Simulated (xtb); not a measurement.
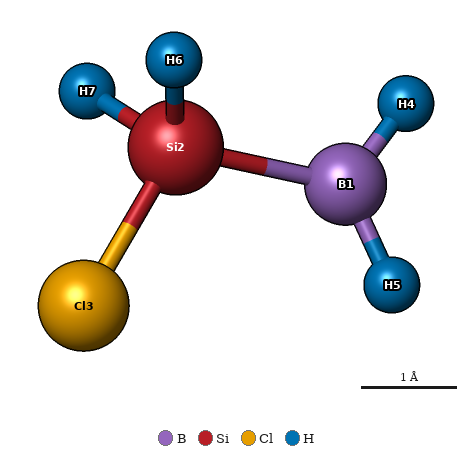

The structure as given in the input (ball-and-stick view, seen at a tilt; atoms are numbered from 1 in the order of the input).

## Run report: BSiH₄Cl, frequency calculation

The run: frequency calculation of BSiH₄Cl, SMILES B[SiH2]Cl. Method and program: GFN2-xTB (xtb 6.7.1).

The geometry was optimised with GFN2-xTB.

What the program printed
```
* xtb version 6.7.1
   ID    Z sym.   atoms
    1    5 b      1
    2   14 si     2
    3   17 cl     3
    4    1 h      4-7

           -------------------------------------------------
          |                Calculation Setup                |
           -------------------------------------------------

          program call               : xtb mol.coord --hess --input detailed.inp
          coordinate file            : mol.coord
          omp threads                :                     1

           -------------------------------------------------
          |                 G F N 2 - x T B                 |
           -------------------------------------------------

      * Hamiltonian:
        H0-scaling (s, p, d)           1.850000    2.230000    2.230000
        zeta-weighting                 0.500000
      * Dispersion:
        s8                             2.700000
        a1                             0.520000
        a2                             5.000000
        s9                             5.000000
      * Repulsion:
        kExp                           1.500000    1.000000
        rExp                           1.000000
      * Coulomb:
        alpha                          2.000000
        third order                    shell-resolved
        anisotropic                    true
        a3                             3.000000
        a5                             4.000000
        cn-shift                       1.200000
        cn-exp                         4.000000
        max-rad                        5.000000

          ...................................................
          :                      SETUP                      :
          :.................................................:
          :  # basis functions                  28          :
          :  # atomic orbitals                  26          :
          :  # shells                           12          :
          :  # electrons                        18          :
          :  max. iterations                   250          :
          :  Hamiltonian                  GFN2-xTB          :
          :  restarted?                      false          :
          :  GBSA solvation                  false          :
          :  PC potential                    false          :
          :  electronic temp.          300.0000000     K    :
          :  accuracy                    1.0000000          :
          :  -> integral cutoff          0.2500000E+02      :
          :  -> integral neglect         0.1000000E-07      :
          :  -> SCF convergence          0.1000000E-05 Eh   :
          :  -> wf. convergence          0.1000000E-03 e    :
          :  Broyden damping             0.4000000          :
          :  net charge                          0          :
          :  unpaired electrons                  0          :
          ...................................................

 iter      E             dE          RMSdq      gap      omega  full diag
   1     -9.4575576 -0.945756E+01  0.113E+01    3.37       0.0  T
   2     -9.6198041 -0.162247E+00  0.708E+00    1.72       1.0  T
   3     -9.6219192 -0.211511E-02  0.354E+00    2.30       1.0  T
   4     -9.6196589  0.226033E-02  0.157E+00    2.20       1.0  T
   5     -9.6235751 -0.391621E-02  0.101E+00    2.32       1.0  T
   6     -9.6245716 -0.996432E-03  0.304E-01    2.47       1.0  T
   7     -9.6248927 -0.321135E-03  0.230E-01    2.37       1.0  T
   8     -9.6249838 -0.911237E-04  0.693E-02    2.40       1.0  T
   9     -9.6249836  0.206958E-06  0.489E-02    2.42       1.0  T
  10     -9.6249918 -0.821894E-05  0.156E-02    2.42       2.4  T
  11     -9.6249917  0.129515E-06  0.167E-02    2.41       2.3  T
  12     -9.6249924 -0.711570E-06  0.430E-03    2.42       8.8  T
  13     -9.6249924 -0.362974E-07  0.230E-03    2.42      16.4  T
  14     -9.6249924  0.214030E-08  0.174E-03    2.42      21.8  T
  15     -9.6249925 -0.935989E-08  0.824E-04    2.42      45.9  T
  16     -9.6249925 -0.123041E-08  0.806E-05    2.42     469.0  T

   *** convergence criteria satisfied after 16 iterations ***

         #    Occupation            Energy/Eh            Energy/eV
      -------------------------------------------------------------
         1        2.0000           -1.0460885             -28.4655
       ...           ...                  ...                  ...
         3        2.0000           -0.5125183             -13.9463
         4        2.0000           -0.4611381             -12.5482
         5        2.0000           -0.4482003             -12.1962
         6        2.0000           -0.4445895             -12.0979
         7        2.0000           -0.4329559             -11.7813
         8        2.0000           -0.4166496             -11.3376
         9        2.0000           -0.3952125             -10.7543 (HOMO)
        10                         -0.3064469              -8.3388 (LUMO)
        11                         -0.1943427              -5.2883
        12                         -0.1517391              -4.1290
        13                         -0.1492540              -4.0614
        14                         -0.0606745              -1.6510
       ...                                ...                  ...
        26                          0.7458533              20.2957
      -------------------------------------------------------------
                  HL-Gap            0.0887656 Eh            2.4154 eV
             Fermi-level           -0.3508297 Eh           -9.5466 eV

 SCC (total)                   0 d,  0 h,  0 min,  0.008 sec
 SCC setup                      ...        0 min,  0.000 sec (  1.253%)
 Dispersion                     ...        0 min,  0.000 sec (  0.467%)
 classical contributions        ...        0 min,  0.000 sec (  0.193%)
 integral evaluation            ...        0 min,  0.001 sec ( 13.358%)
 iterations                     ...        0 min,  0.004 sec ( 57.040%)
 molecular gradient             ...        0 min,  0.002 sec ( 25.745%)
 printout                       ...        0 min,  0.000 sec (  1.806%)

         :::::::::::::::::::::::::::::::::::::::::::::::::::::
         ::                     SUMMARY                     ::
         :::::::::::::::::::::::::::::::::::::::::::::::::::::
         :: total energy              -9.569605301245 Eh    ::
         :: gradient norm              0.000025262794 Eh/a0 ::
         :: HOMO-LUMO gap              2.415434315902 eV    ::
         ::.................................................::
         :: SCC energy                -9.624991033379 Eh    ::
         :: -> isotropic ES            0.031556967993 Eh    ::
         :: -> anisotropic ES          0.001715518721 Eh    ::
         :: -> anisotropic XC         -0.000224060829 Eh    ::
         :: -> dispersion             -0.003612361764 Eh    ::
         :: repulsion energy           0.055385732134 Eh    ::
         :: add. restraining           0.000000000000 Eh    ::
         :: total charge              -0.000000000000 e     ::
         :::::::::::::::::::::::::::::::::::::::::::::::::::::

           -------------------------------------------------
          |                Numerical Hessian                |
           -------------------------------------------------
step length          :   0.02000
SCC accuracy         :   0.30000
Hessian scale factor :   1.00000
frozen atoms in %    :   0.00000    0
RMS gradient         :   0.00003
estimated CPU  time      0.00 min

writing file <hessian>.

 projected vibrational frequencies (cm⁻¹)
eigval :       -0.00    -0.00     0.00     0.00     0.00     0.00
eigval :       47.08   165.06   345.10   459.10   600.32   630.21
eigval :      694.32   738.24   749.93   809.11  1188.13  2168.85
eigval :     2199.99  2657.83  2692.19
           -------------------------------------------------
          |                Property Printout                |
           -------------------------------------------------

    * Orbital Energies and Occupations

         #    Occupation            Energy/Eh            Energy/eV
      -------------------------------------------------------------
         1        2.0000           -1.0460883             -28.4655
         2        2.0000           -0.7064600             -19.2238
         3        2.0000           -0.5125193             -13.9464
         4        2.0000           -0.4611389             -12.5482
         5        2.0000           -0.4482003             -12.1962
         6        2.0000           -0.4445897             -12.0979
         7        2.0000           -0.4329559             -11.7813
         8        2.0000           -0.4166495             -11.3376
         9        2.0000           -0.3952131             -10.7543 (HOMO)
        10                         -0.3064483              -8.3389 (LUMO)
        11                         -0.1943430              -5.2883
        12                         -0.1517395              -4.1290
        13                         -0.1492544              -4.0614
        14                         -0.0606746              -1.6510
        15                         -0.0426014              -1.1592
        16                          0.0090969               0.2475
        17                          0.0359736               0.9789
        18                          0.0360042               0.9797
        19                          0.0466085               1.2683
        20                          0.0473196               1.2876
       ...                                ...                  ...
        26                          0.7458531              20.2957
      -------------------------------------------------------------
                  HL-Gap            0.0887648 Eh            2.4154 eV
             Fermi-level           -0.3508307 Eh           -9.5466 eV

     #   Z          covCN         q      C6AA      α(0)
     1   5 b        2.818     0.181    18.533     7.192
     2  14 si       3.574     0.441   100.000    19.232
     3  17 cl       0.803    -0.293   108.394    15.927
     4   1 h        0.939    -0.086     5.078     3.523
     5   1 h        0.939    -0.073     4.710     3.393
     6   1 h        0.916    -0.085     5.079     3.525
     7   1 h        0.916    -0.085     5.075     3.523

 Mol. C6AA /au·bohr⁶  :       1121.090330
 Mol. C8AA /au·bohr⁸  :      43627.755180
 Mol. α(0) /au        :         56.314688

Wiberg/Mayer (AO) data.
largest (>0.10) Wiberg bond orders for each atom

 ---------------------------------------------------------------------------
     #   Z sym  total        # sym  WBO       # sym  WBO       # sym  WBO
 ---------------------------------------------------------------------------
     1   5 b    3.033 --     4 h    0.998     5 h    0.993     2 si   0.907
     2  14 si   3.737 --     3 cl   1.059     1 b    0.907     7 h    0.890
                             6 h    0.888
     3  17 cl   1.151 --     2 si   1.059
     4   1 h    0.993 --     1 b    0.998
     5   1 h    0.995 --     1 b    0.993
     6   1 h    0.993 --     2 si   0.888
     7   1 h    0.993 --     2 si   0.890
 ---------------------------------------------------------------------------

Topologies differ in total number of bonds
Writing topology from bond orders to xtbtopo.mol

molecular dipole:
                 x           y           z       tot (Debye)
 q only:       -0.659      -0.702      -0.074
   full:       -0.773      -0.613      -0.196       2.557
molecular quadrupole (traceless):
                xx          xy          yy          xz          yz          zz
 q only:       -1.702      -3.750      -0.864      -1.265      -0.505       2.566
  q+dip:       -1.682      -4.142      -1.038      -1.077      -0.476       2.720
   full:       -1.595      -3.991      -1.592      -2.072       0.309       3.187

           -------------------------------------------------
          |               Frequency Printout                |
           -------------------------------------------------
 projected vibrational frequencies (cm⁻¹)
Molecule has no symmetry elements
It seems to be the C1 point group
eigval :       -0.00    -0.00     0.00     0.00     0.00     0.00
eigval :       47.08   165.06   345.10   459.10   600.32   630.21
eigval :      694.32   738.24   749.93   809.11  1188.13  2168.85
eigval :     2199.99  2657.83  2692.19
 reduced masses (amu)
   1: 26.32   2: 22.66   3: 25.92   4: 30.10   5: 20.44   6: 14.83   7:  1.78   8: 18.20
   9:  5.53  10: 29.40  11:  2.06  12:  3.33  13: 12.54  14:  5.95  15:  4.24  16:  2.10
  17:  2.48  18:  2.07  19:  1.61  20:  1.46  21:  2.12
 IR intensities (km·mol⁻¹)
   1:  0.64   2:  0.10   3:  1.97   4:  0.10   5:  1.08   6:  0.02   7:  0.00   8:  2.38
   9: 25.43  10: 51.99  11:  6.21  12: 54.51  13:  2.59  14:445.80  15: 53.85  16:188.78
  17: 21.34  18:324.52  19:135.58  20: 36.92  21: 98.00
 Raman intensities (Ä⁴*amu⁻¹)
   1:  0.00   2:  0.00   3:  0.00   4:  0.00   5:  0.00   6:  0.00   7:  0.00   8:  0.00
   9:  0.00  10:  0.00  11:  0.00  12:  0.00  13:  0.00  14:  0.00  15:  0.00  16:  0.00
  17:  0.00  18:  0.00  19:  0.00  20:  0.00  21:  0.00
 output can be read by thermo (or use thermo option).
 writing <g98.out> molden fake output.
 recommended (thermochemical) frequency scaling factor: 1.0
           -------------------------------------------------
          |             Thermodynamic Functions             |
           -------------------------------------------------

c1  symmetry found (for desy threshold:  0.10E+00) used in thermo

          ...................................................
          :                      SETUP                      :
          :.................................................:
          :  # frequencies                          15      :
          :  # imaginary freq.                       0      :
          :  linear?                             false      :
          :  only rotor calc.                    false      :
          :  symmetry                               c1      :
          :  rotational number                       1      :
          :  scaling factor                  1.0000000      :
          :  rotor cutoff                   50.0000000 cm⁻¹ :
          :  imag. cutoff                  -20.0000000 cm⁻¹ :
          :.................................................:

    mode    ω/cm⁻¹     T·S(HO)/kcal·mol⁻¹    T·S(FR)/kcal·mol⁻¹   T·S(vib)
   ------------------------------------------------------------------------
       1     47.08    -1.47179 ( 44.01%)    -1.07335 ( 55.99%)    -1.24871
       2    165.06    -0.74269 ( 99.17%)    -0.70246 (  0.83%)    -0.74235
   ------------------------------------------------------------------------

   temp. (K)  partition function   enthalpy   heat capacity  entropy
                                   cal/mol     cal/K/mol   cal/K/mol   J/K/mol
 298.15  VIB   15.5                 1748.648     11.427     10.559
         ROT  0.571E+05              888.752      2.981     24.747
         INT  0.884E+06             2637.400     14.408     35.306
         TR   0.671E+27             1481.254      4.968     38.974
         TOT                        4118.6538    19.3764    74.2804   310.7893

       T/K    H(0)-H(T)+PV         H(T)/Eh          T*S/Eh         G(T)/Eh
   ------------------------------------------------------------------------
    298.15    0.656349E-02    0.433456E-01    0.352930E-01    0.805256E-02
   ------------------------------------------------------------------------

         :::::::::::::::::::::::::::::::::::::::::::::::::::::
         ::                  THERMODYNAMIC                  ::
         :::::::::::::::::::::::::::::::::::::::::::::::::::::
         :: total free energy          -9.561552738295 Eh   ::
         ::.................................................::
         :: total energy               -9.569605301278 Eh   ::
         :: zero point energy           0.036782098371 Eh   ::
         :: G(RRHO) w/o ZPVE           -0.028729535387 Eh   ::
         :: G(RRHO) contrib.            0.008052562984 Eh   ::
         :::::::::::::::::::::::::::::::::::::::::::::::::::::

           -------------------------------------------------
          | TOTAL ENERGY               -9.569605301278 Eh   |
          | TOTAL ENTHALPY             -9.526259710284 Eh   |
          | TOTAL FREE ENERGY          -9.561552738295 Eh   |
          | GRADIENT NORM               0.000025169458 Eh/α |
          | HOMO-LUMO GAP               2.415412935857 eV   |
           -------------------------------------------------

------------------------------------------------------------------------
------------------------------------------------------------------------
 total:
 *  cpu-time:     0 d,  0 h,  0 min,  0.230 sec
 * ratio c/w:     0.998 speedup
 SCF:
 *  cpu-time:     0 d,  0 h,  0 min,  0.007 sec
 * ratio c/w:     0.984 speedup
 analytical hessian:
 *  cpu-time:     0 d,  0 h,  0 min,  0.207 sec
 * ratio c/w:     0.998 speedup
```

File vibspectrum
```
$vibrational spectrum
#  mode     symmetry     wave number   IR intensity    selection rules
#                         cm**(-1)      (km*mol⁻¹)        IR
     1                      -0.00         0.00000          -
     2                      -0.00         0.00000          -
     3                       0.00         0.00000          -
     4                       0.00         0.00000          -
     5                       0.00         0.00000          -
     6                       0.00         0.00000          -
     7        a             47.08         0.00480         NO
     8        a            165.06         2.37638         YES
     9        a            345.10        25.42926         YES
    10        a            459.10        51.99115         YES
    11        a            600.32         6.21466         YES
    12        a            630.21        54.50768         YES
    13        a            694.32         2.58533         YES
    14        a            738.24       445.79853         YES
    15        a            749.93        53.85082         YES
    16        a            809.11       188.78441         YES
    17        a           1188.13        21.34443         YES
    18        a           2168.85       324.51742         YES
    19        a           2199.99       135.58124         YES
    20        a           2657.83        36.92065         YES
    21        a           2692.19        97.99905         YES
$end
```

Standard error
```
normal termination of xtb
```

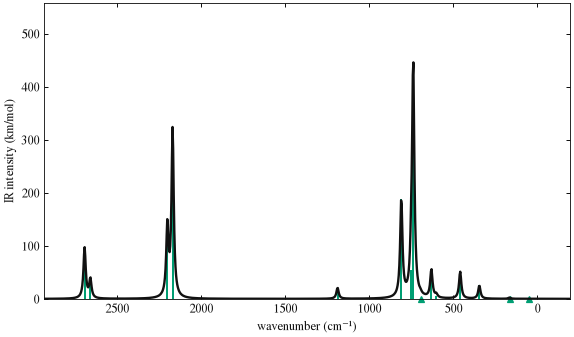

Harmonic infrared spectrum, unscaled: sticks (degenerate modes added up, dark ones marked on the axis) with a Lorentzian envelope of 16 cm⁻¹ full width, scaled to the tallest stick. 15 modes from 47 to 2692 cm⁻¹, none imaginary. The strongest line is at 738 cm⁻¹ (446 km/mol). All modes, in cm⁻¹ (km/mol): 47 (0.0), 165 (2.4), 345 (25), 459 (52), 600 (6.2), 630 (55), 694 (2.6), 738 (446), 750 (54), 809 (189), 1188 (21), 2169 (325), 2200 (136), 2658 (37), 2692 (98).

The run was set up as follows.

Input (mol.coord)
```
$coord
     -1.945397456257      0.014475302115     -1.288471963554  b
      1.080904446025     -0.225916758199      0.819800987385  si
      3.280640141395      2.937031240155      0.645171396208  cl
     -3.293849327006     -1.722882205083     -1.494603289228  h
     -2.507326416676      1.852555211754     -2.376859725032  h
      0.566842248343     -0.559850261682      3.533523291393  h
      2.818148569654     -2.295412529060      0.161439302827  h
$end
```

File detailed.inp
```
$hess
   step=0.02
$end
```

Launched with:
```bash
xtb mol.coord --hess --input detailed.inp | tee mol.out
```

Key numbers

| quantity | value |
| --- | --- |
| outcome | converged |
| electrons treated | 18 |
| total energy | −9.569605 hartree |
| dispersion energy | −0.003612 hartree |
| basis functions | 28 |
| HOMO | −10.75 eV |
| LUMO | −8.34 eV |
| zero-point energy | 0.036782 hartree |
| dipole moment | 2.56 D |
| wavenumbers, lowest and highest | 47 and 2692 cm⁻¹ |
| hardware | 1 thread of Intel Xeon @ 2.70GHz, 189 GiB of memory available, shared host |
| peak memory | 0.071 GiB |

Notes

Settings noted for this run: method = gfn2-xtb; task = frequencies; x = {"hess_step": 0.02}; geo = {"prev": "A"}. These settings are looser than, or depart from, a standard set-up, so the numbers are not reference values for this system.
